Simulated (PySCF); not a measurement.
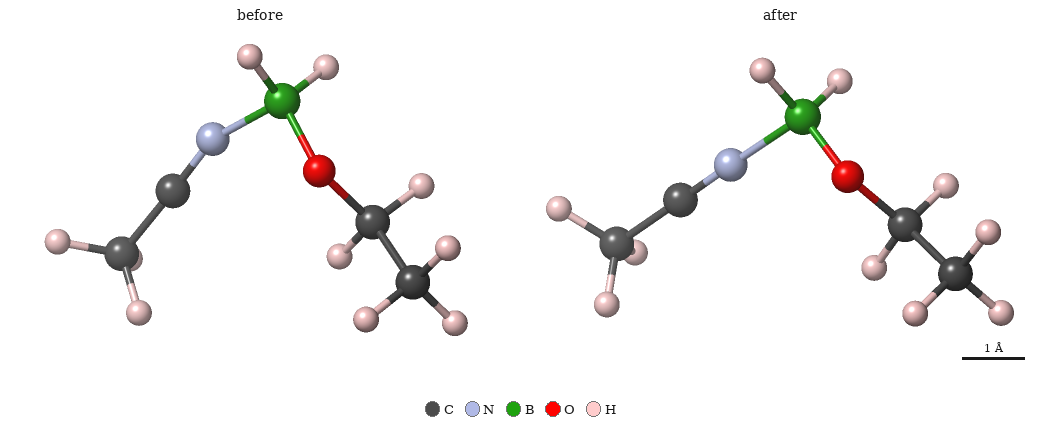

The structure of C4H10BNO before (left) and after (right) a relaxation, at one scale.

A ball-and-stick model, seen at a tilt.

The start comes from GFN2-xTB. Its atoms were then displaced at random by about 0.01 Å.

The calculation used PBE0-D3(BJ)/def2-SVP geometry optimisation, gas phase in PySCF. 

Question: Summarise the run.

Answer: The relaxation stopped without meeting its thresholds, so the last structure isn't shown to be converged. The largest move after the best rigid fit is that of an H atom, 0.89 Å. By element the largest moves are H 0.89 Å, C 0.48 Å, N 0.43 Å, B 0.26 Å, O 0.20 Å. Near-neighbour distances that change, for instance: B–N 1.533 → 1.634 Å, B–O 1.452 → 1.418 Å, B–H 1.193 → 1.224 Å, C–H 1.073 → 1.099 Å. Bond angles that change, for instance: C–N–B 156.7° → 178.8°, N–B–H 106.1° → 101.8°, N–B–O 104.1° → 107.7°. The energy falls by 4.90 kcal/mol in 45 geometry steps. Cost: 10 min on 1 thread of Arm Neoverse N1 (shared host).
